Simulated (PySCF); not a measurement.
**Ce(MeCOO)4: forces at shaken geometries**

How stiff is Ce(MeCOO)4? Its atoms are displaced at random by several amounts. It is a constructed species; whether it can be made isn't addressed.

Computed with PySCF 2.14.0. Level: TPSS, Ce lcecp-2-SVP with ECP46, O def2-SVP, C def2-SVP, H def2-SVP; scalar-relativistic core potentials, no spin–orbit coupling.

3 further runs of the same task are left out: 2 for a known fault of the program, 1 that didn't finish. Runs told in other sessions of the task aren't counted.

## Step 1: Where the work starts

29 atoms, charge 0, spin multiplicity 1.

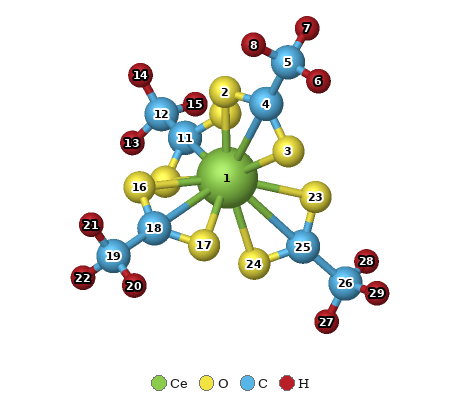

The structure; cerium green, oxygen yellow, carbon blue, hydrogen red; atoms are numbered from 1 in the order of the file.

Coordinates:

| atom | x (Å) | y (Å) | z (Å) |
| --- | --- | --- | --- |
| Ce1 | 0.0000 | 0.0000 | 0.0245 |
| O2 | 1.4518 | 0.3471 | 1.8762 |
| O3 | 1.4613 | 1.8924 | 0.3016 |
| C4 | 1.8917 | 1.4709 | 1.4304 |
| C5 | 2.8759 | 2.2723 | 2.2378 |
| H6 | 3.2669 | 3.1139 | 1.6488 |
| H7 | 2.3640 | 2.6541 | 3.1388 |
| H8 | 3.6934 | 1.6159 | 2.5793 |
| O9 | -1.4518 | -0.3471 | 1.8762 |
| O10 | -1.4613 | -1.8924 | 0.3016 |
| C11 | -1.8917 | -1.4709 | 1.4304 |
| C12 | -2.8759 | -2.2723 | 2.2378 |
| H13 | -3.2669 | -3.1139 | 1.6488 |
| H14 | -2.3640 | -2.6541 | 3.1388 |
| H15 | -3.6934 | -1.6159 | 2.5793 |
| O16 | 1.4466 | -1.8547 | -0.3313 |
| O17 | 1.4603 | -0.2772 | -1.8734 |
| C18 | 1.8906 | -1.4058 | -1.4524 |
| C19 | 2.8800 | -2.2103 | -2.2504 |
| H20 | 3.2766 | -1.6183 | -3.0868 |
| H21 | 3.6928 | -2.5558 | -1.5909 |
| H22 | 2.3697 | -3.1086 | -2.6399 |
| O23 | -1.4466 | 1.8547 | -0.3313 |
| O24 | -1.4603 | 0.2772 | -1.8734 |
| C25 | -1.8906 | 1.4058 | -1.4524 |
| C26 | -2.8800 | 2.2103 | -2.2504 |
| H27 | -3.2766 | 1.6183 | -3.0868 |
| H28 | -3.6928 | 2.5558 | -1.5909 |
| H29 | -2.3697 | 3.1086 | -2.6399 |

Formal oxidation states: Ce +4. Ligands: MeCOO is acetate. The 4f shell is empty and lies in the core potential. An earlier session relaxed this geometry at TPSS, Ce lcecp-2-SVP with ECP46, O def2-SVP, C def2-SVP, H def2-SVP (singlet, point group C2).

Its energy there is -952.271805 Eh.

## Step 2: Atoms moved at random, σ = 0.06 Å

run.py (the lines that set the calculation) reads:

```python
mol = gto.M(atom='''
Ce     0.04966    -0.03428     0.04441
O      1.50144     0.32160     1.92283
O      1.48659     1.91415     0.29900
C      1.88762     1.51263     1.39044
C      2.93552     2.21296     2.17016
H      3.25543     3.09859     1.64333
H      2.28519     2.65405     3.21739
H      3.65755     1.61820     2.55433
O     -1.58350    -0.38229     1.91252
O     -1.35619    -1.85949     0.34461
C     -1.90605    -1.41445     1.46102
C     -2.85918    -2.24222     2.13525
H     -3.20471    -3.09331     1.59685
H     -2.41613    -2.66865     3.19591
H     -3.74970    -1.74817     2.55624
O      1.51871    -1.81282    -0.33548
O      1.49911    -0.30998    -1.83977
C      1.95748    -1.44328    -1.59175
C      2.91957    -2.22420    -2.34530
H      3.28612    -1.62601    -3.02395
H      3.63489    -2.54105    -1.47600
H      2.41467    -3.12315    -2.62462
O     -1.43654     1.90750    -0.41007
O     -1.50876     0.39266    -1.89944
C     -1.92144     1.30040    -1.36234
C     -2.89951     2.25562    -2.25636
H     -3.31339     1.67591    -3.10492
H     -3.68653     2.58182    -1.57871
H     -2.44792     3.07724    -2.59558''',
    basis={'Ce': 'lcecp-2-SVP', 'O': 'def2-SVP', 'C': 'def2-SVP', 'H': 'def2-SVP'},
    ecp={'Ce': 'lcecp-2-SVP'},
    charge=0, spin=0)
mf = dft.RKS(mol, xc='TPSS')
mf.grids.atom_grid = (50, 194)  # f atoms: unpruned, at least (60, 302)
mf = mf.density_fit()  # fitting sets: Ce AutoAux, O def2-universal-JKFIT, C def2-universal-JKFIT, H def2-universal-JKFIT
mf.conv_tol = 1e-08; mf.max_cycle = 55
mf.kernel(dm0)  # dm0: the density of the relaxed state
```

The run is started by

```
$ OMP_NUM_THREADS=8 python run.py
```

Output:

```text
init E= -952.163881602476
cycle= 1 E= -952.042827692986  delta_E= 0.121  |g|= 0.543  |ddm|= 1.33
cycle= 2 E= -951.431443698347  delta_E= 0.611  |g|= 1.81  |ddm|= 1.98
cycle= 3 E= -952.096207077047  delta_E= -0.665  |g|= 0.238  |ddm|= 1.58
cycle= 4 E= -952.106082637891  delta_E= -0.00988  |g|= 0.119  |ddm|= 0.305
cycle= 5 E= -952.10834184726  delta_E= -0.00226  |g|= 0.0505  |ddm|= 0.125
cycle= 6 E= -952.108821399335  delta_E= -0.00048  |g|= 0.0165  |ddm|= 0.0507
cycle= 7 E= -952.108870035559  delta_E= -4.86e-05  |g|= 0.00513  |ddm|= 0.0167
cycle= 8 E= -952.108874694201  delta_E= -4.66e-06  |g|= 0.0022  |ddm|= 0.00559
cycle= 9 E= -952.108875628847  delta_E= -9.35e-07  |g|= 0.000515  |ddm|= 0.00213
cycle= 10 E= -952.108875682425  delta_E= -5.36e-08  |g|= 0.000173  |ddm|= 0.000595
cycle= 11 E= -952.108875687353  delta_E= -4.93e-09  |g|= 7.83e-05  |ddm|= 0.000199
Extra cycle  E= -952.108875677772  delta_E= 9.58e-09  |g|= 0.000232  |ddm|= 0.000258
converged SCF energy = -952.108875677772
```

Run time: 40 s. Hardware: 8 threads of Arm Neoverse V1, shared host.

Read off: E = -952.108876 Eh (+4.434 eV from the relaxed state), frontier levels not given, since the 4f levels lie in the core, Mulliken charge on Ce1 +1.48 e, largest force component 11.976 eV/Å. The large-core potential holds the 4f shell empty.

| atom | Fx | Fy | Fz (eV/Å) |
| --- | --- | --- | --- |
| Ce1 | 0.221 | -0.661 | 0.343 |
| O2 | -0.596 | 1.971 | -2.028 |
| O3 | -1.148 | 0.481 | -1.672 |
| C4 | 1.383 | -3.108 | 3.018 |
| C5 | -5.008 | 3.867 | 2.112 |
| H6 | 0.549 | 0.493 | -0.272 |
| H7 | 1.842 | -1.147 | -2.774 |
| H8 | 2.718 | -2.306 | 1.218 |
| O9 | 2.544 | 7.289 | 2.585 |
| O10 | 0.018 | 0.390 | 0.046 |
| C11 | -0.800 | -5.539 | -3.508 |
| C12 | -1.067 | -2.287 | 4.510 |
| H13 | -0.154 | -1.014 | -0.851 |
| H14 | -0.458 | 0.866 | -2.448 |
| H15 | 0.046 | 0.635 | -0.390 |
| O16 | 1.035 | -0.737 | -2.186 |
| O17 | 0.022 | 1.814 | -2.500 |
| C18 | -2.512 | 0.361 | 5.604 |
| C19 | -0.754 | -3.172 | 6.186 |
| H20 | 2.598 | 2.913 | -4.490 |
| H21 | -0.564 | 0.431 | -1.729 |
| H22 | -0.267 | -1.020 | -0.901 |
| O23 | 2.114 | 0.275 | 4.562 |
| O24 | 4.934 | -11.620 | -4.464 |
| C25 | -6.313 | 11.976 | -1.287 |
| C26 | -2.379 | -5.118 | 2.410 |
| H27 | -0.038 | 0.098 | 0.232 |
| H28 | -0.642 | 0.199 | 0.073 |
| H29 | 2.676 | 3.671 | -1.399 |

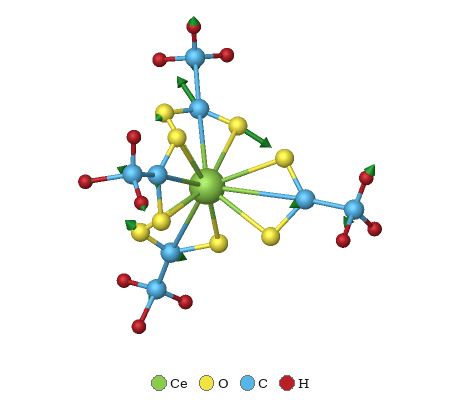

Forces as arrows, the longest for the largest force.

## Step 3: Atoms moved at random, σ = 0.03 Å

run.py (the lines that set the calculation) reads:

```python
mol = gto.M(atom='''
Ce    -0.02974     0.01590     0.02591
O      1.46573     0.30836     1.95503
O      1.45271     1.83600     0.28690
C      1.87654     1.48261     1.43762
C      2.87337     2.27458     2.24624
H      3.29042     3.11013     1.62450
H      2.39259     2.63262     3.14537
H      3.73540     1.66336     2.55093
O     -1.46346    -0.39413     1.91288
O     -1.44537    -1.92717     0.25752
C     -1.86653    -1.50477     1.41175
C     -2.88198    -2.27043     2.17334
H     -3.30295    -3.10110     1.62830
H     -2.39018    -2.60449     3.14716
H     -3.65819    -1.65389     2.57757
O      1.43284    -1.86069    -0.33923
O      1.41945    -0.20609    -1.90275
C      1.88408    -1.35626    -1.40799
C      2.88178    -2.19157    -2.22767
H      3.29601    -1.64130    -3.06301
H      3.68685    -2.55315    -1.61824
H      2.38995    -3.15005    -2.63738
O     -1.45471     1.89077    -0.29799
O     -1.48920     0.26163    -1.87573
C     -1.88866     1.40474    -1.47149
C     -2.86181     2.23008    -2.21481
H     -3.27889     1.63914    -3.07636
H     -3.71467     2.54364    -1.59208
H     -2.35137     3.12153    -2.65631''',
    basis={'Ce': 'lcecp-2-SVP', 'O': 'def2-SVP', 'C': 'def2-SVP', 'H': 'def2-SVP'},
    ecp={'Ce': 'lcecp-2-SVP'},
    charge=0, spin=0)
mf = dft.RKS(mol, xc='TPSS')
mf.grids.atom_grid = (50, 194)  # f atoms: unpruned, at least (60, 302)
mf = mf.density_fit()  # fitting sets: Ce AutoAux, O def2-universal-JKFIT, C def2-universal-JKFIT, H def2-universal-JKFIT
mf.conv_tol = 1e-08; mf.max_cycle = 55
mf.kernel(dm0)  # dm0: the density of the relaxed state
```

The run is started by

```
$ OMP_NUM_THREADS=8 python run.py
```

Output:

```text
init E= -952.133651775303
cycle= 1 E= -952.232323649439  delta_E= -0.0987  |g|= 0.26  |ddm|= 0.546
cycle= 2 E= -952.122110074883  delta_E= 0.11  |g|= 0.781  |ddm|= 0.863
cycle= 3 E= -952.245377700968  delta_E= -0.123  |g|= 0.0895  |ddm|= 0.65
cycle= 4 E= -952.246801613316  delta_E= -0.00142  |g|= 0.0407  |ddm|= 0.105
cycle= 5 E= -952.247072458473  delta_E= -0.000271  |g|= 0.0172  |ddm|= 0.0415
cycle= 6 E= -952.247126915306  delta_E= -5.45e-05  |g|= 0.00616  |ddm|= 0.0176
cycle= 7 E= -952.247134278829  delta_E= -7.36e-06  |g|= 0.00138  |ddm|= 0.00651
cycle= 8 E= -952.247134614617  delta_E= -3.36e-07  |g|= 0.000735  |ddm|= 0.00195
cycle= 9 E= -952.247134710236  delta_E= -9.56e-08  |g|= 0.000312  |ddm|= 0.000827
cycle= 10 E= -952.247134730797  delta_E= -2.06e-08  |g|= 5.52e-05  |ddm|= 0.000327
cycle= 11 E= -952.247134731215  delta_E= -4.18e-10  |g|= 3.68e-05  |ddm|= 7.23e-05
Extra cycle  E= -952.247134728664  delta_E= 2.55e-09  |g|= 0.000117  |ddm|= 0.000126
converged SCF energy = -952.247134728664
```

Run time: 39 s. Hardware: 8 threads of Arm Neoverse V1, shared host.

It gives: E = -952.247135 Eh (+0.671 eV from the relaxed state), frontier levels not given, since the 4f levels lie in the core, Mulliken charge on Ce1 +1.50 e, largest force component 2.682 eV/Å. The large-core potential holds the 4f shell empty.

| atom | Fx | Fy | Fz (eV/Å) |
| --- | --- | --- | --- |
| Ce1 | 0.126 | 0.008 | 0.343 |
| O2 | 0.183 | 2.374 | -1.701 |
| O3 | 0.162 | 0.225 | 0.394 |
| C4 | -0.112 | -2.682 | 1.281 |
| C5 | 0.615 | 0.534 | -1.426 |
| H6 | -0.477 | -0.263 | 0.471 |
| H7 | -0.319 | 0.387 | 0.605 |
| H8 | -0.156 | -0.379 | 0.034 |
| O9 | 0.592 | -0.026 | -0.676 |
| O10 | 0.081 | 0.791 | 1.011 |
| C11 | -0.479 | -0.093 | -0.692 |
| C12 | 1.030 | -0.875 | 1.638 |
| H13 | -0.092 | -0.615 | -0.327 |
| H14 | -0.219 | -0.124 | -1.003 |
| H15 | -0.883 | 0.998 | -0.021 |
| O16 | -0.327 | 0.595 | 0.512 |
| O17 | 0.611 | -2.063 | 1.711 |
| C18 | 0.055 | 0.512 | -2.490 |
| C19 | -1.409 | -0.619 | -0.502 |
| H20 | 0.083 | 0.437 | -0.462 |
| H21 | 0.743 | -0.219 | 0.852 |
| H22 | 0.227 | 1.262 | 0.542 |
| O23 | -0.178 | -1.394 | -1.878 |
| O24 | -0.025 | 0.565 | 0.299 |
| C25 | 0.521 | 0.490 | 2.196 |
| C26 | -0.689 | -0.081 | -1.831 |
| H27 | 0.316 | 0.319 | 0.499 |
| H28 | 0.248 | 0.165 | 0.220 |
| H29 | -0.226 | -0.228 | 0.399 |

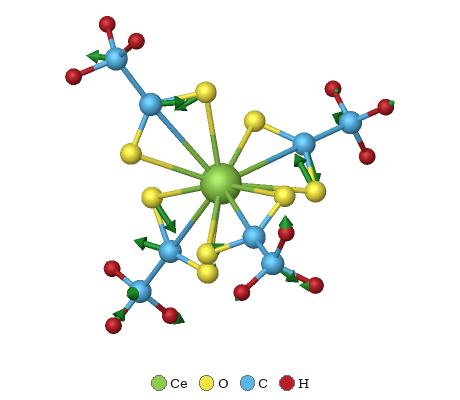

Forces as arrows, the longest for the largest force.

## Step 4: Atoms moved at random, σ = 0.06 Å

run.py (the lines that set the calculation) reads:

```python
mol = gto.M(atom='''
Ce    -0.03396    -0.09431     0.06756
O      1.45757     0.37873     1.83967
O      1.52677     1.85968     0.21447
C      1.90239     1.43575     1.35846
C      2.88542     2.30163     2.42777
H      3.28396     3.14458     1.67740
H      2.37637     2.63061     3.07431
H      3.59833     1.72879     2.67229
O     -1.43475    -0.33786     1.91572
O     -1.38228    -1.87060     0.31677
C     -1.92531    -1.51372     1.42339
C     -2.84460    -2.25310     2.20024
H     -3.19139    -3.11045     1.66003
H     -2.37616    -2.61929     3.00058
H     -3.68076    -1.60499     2.61580
O      1.47115    -1.80872    -0.25815
O      1.44459    -0.32348    -1.86583
C      1.93023    -1.33811    -1.42222
C      2.94485    -2.21660    -2.31088
H      3.18391    -1.59744    -3.18129
H      3.71156    -2.61564    -1.47781
H      2.38732    -3.15710    -2.53349
O     -1.53911     1.84312    -0.45313
O     -1.44876     0.26636    -1.96763
C     -2.00241     1.42857    -1.45636
C     -2.82912     2.16554    -2.21690
H     -3.28166     1.68796    -3.02511
H     -3.72577     2.56091    -1.60227
H     -2.40837     3.02917    -2.69337''',
    basis={'Ce': 'lcecp-2-SVP', 'O': 'def2-SVP', 'C': 'def2-SVP', 'H': 'def2-SVP'},
    ecp={'Ce': 'lcecp-2-SVP'},
    charge=0, spin=0)
mf = dft.RKS(mol, xc='TPSS')
mf.grids.atom_grid = (50, 194)  # f atoms: unpruned, at least (60, 302)
mf = mf.density_fit()  # fitting sets: Ce AutoAux, O def2-universal-JKFIT, C def2-universal-JKFIT, H def2-universal-JKFIT
mf.conv_tol = 1e-08; mf.max_cycle = 55
mf.kernel(dm0)  # dm0: the density of the relaxed state
```

The run is started by

```
$ OMP_NUM_THREADS=8 python run.py
```

Output:

```text
init E= -952.162364845323
cycle= 1 E= -952.021120766561  delta_E= 0.141  |g|= 0.536  |ddm|= 1.22
cycle= 2 E= -951.413813440941  delta_E= 0.607  |g|= 1.77  |ddm|= 2.01
cycle= 3 E= -952.069073753465  delta_E= -0.655  |g|= 0.282  |ddm|= 1.66
cycle= 4 E= -952.083865779732  delta_E= -0.0148  |g|= 0.13  |ddm|= 0.354
cycle= 5 E= -952.086176471671  delta_E= -0.00231  |g|= 0.0693  |ddm|= 0.151
cycle= 6 E= -952.087067868442  delta_E= -0.000891  |g|= 0.0237  |ddm|= 0.0694
cycle= 7 E= -952.087167428672  delta_E= -9.96e-05  |g|= 0.00786  |ddm|= 0.0233
cycle= 8 E= -952.087178125603  delta_E= -1.07e-05  |g|= 0.00361  |ddm|= 0.00861
cycle= 9 E= -952.087180656805  delta_E= -2.53e-06  |g|= 0.000803  |ddm|= 0.00325
cycle= 10 E= -952.087180779843  delta_E= -1.23e-07  |g|= 0.000355  |ddm|= 0.000967
cycle= 11 E= -952.087180801331  delta_E= -2.15e-08  |g|= 0.000151  |ddm|= 0.000369
cycle= 12 E= -952.087180804799  delta_E= -3.47e-09  |g|= 7.99e-05  |ddm|= 0.000184
Extra cycle  E= -952.087180793971  delta_E= 1.08e-08  |g|= 0.000245  |ddm|= 0.000267
converged SCF energy = -952.087180793971
```

Run time: 42 s. Hardware: 8 threads of Arm Neoverse V1, shared host.

Read off: E = -952.087181 Eh (+5.024 eV from the relaxed state), frontier levels not given, since the 4f levels lie in the core, Mulliken charge on Ce1 +1.47 e, largest force component 16.640 eV/Å. The large-core potential holds the 4f shell empty.

| atom | Fx | Fy | Fz (eV/Å) |
| --- | --- | --- | --- |
| Ce1 | 0.158 | 1.522 | -1.318 |
| O2 | -1.061 | -2.354 | 0.603 |
| O3 | 0.246 | -0.292 | 0.454 |
| C4 | 1.753 | 3.363 | 1.477 |
| C5 | 1.377 | 0.442 | -16.640 |
| H6 | -0.590 | -1.365 | 1.941 |
| H7 | -7.837 | 5.016 | 10.005 |
| H8 | 5.934 | -4.854 | 2.312 |
| O9 | -1.370 | -2.267 | -0.833 |
| O10 | -1.432 | -1.536 | 0.298 |
| C11 | 3.673 | 4.437 | -0.298 |
| C12 | -4.230 | 0.995 | -1.589 |
| H13 | -0.736 | -0.684 | -0.645 |
| H14 | 2.436 | -1.556 | 3.960 |
| H15 | 0.691 | -0.555 | -0.618 |
| O16 | 0.761 | 0.362 | -0.900 |
| O17 | -0.955 | 3.201 | -1.386 |
| C18 | 1.221 | -4.554 | 0.509 |
| C19 | -0.930 | -0.400 | 4.123 |
| H20 | 0.740 | -0.298 | 0.004 |
| H21 | -0.724 | 1.180 | -2.261 |
| H22 | 0.066 | 0.483 | -0.366 |
| O23 | 2.525 | 2.269 | 6.915 |
| O24 | -0.981 | 1.643 | 1.774 |
| C25 | 4.236 | -7.409 | -3.648 |
| C26 | -6.338 | 4.089 | -1.752 |
| H27 | -0.822 | -1.641 | -1.665 |
| H28 | 1.212 | -0.260 | -0.513 |
| H29 | 0.978 | 1.023 | 0.056 |

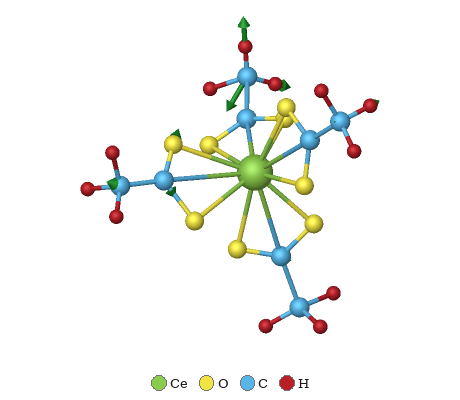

Forces as arrows, the longest for the largest force.

## Step 5: Results

| σ (Å) | energy rise (eV) | harmonic estimate −½ F·u (eV) | largest force component (eV/Å) |
| --- | --- | --- | --- |
| 0.06 | 4.434 | 4.422 | 11.98 |
| 0.03 | 0.671 | 0.654 | 2.68 |
| 0.06 | 5.024 | 5.389 | 16.64 |

Every displacement raises the energy. For a harmonic well the rise equals −½ F·u; the two differ by at most 7 % here (a move with σ = 0.06 Å), from anharmonicity, the grid and the small forces left at the relaxed point. The largest moves cost over 1 eV, far outside the harmonic range, so agreement there can come from errors that cancel between squeezed and stretched bonds. These are double-zeta-type bases without diffuse functions. Spin–orbit coupling is left out. The core potential fixes the 4f count, so no charge can pass from the ligands into that shell.
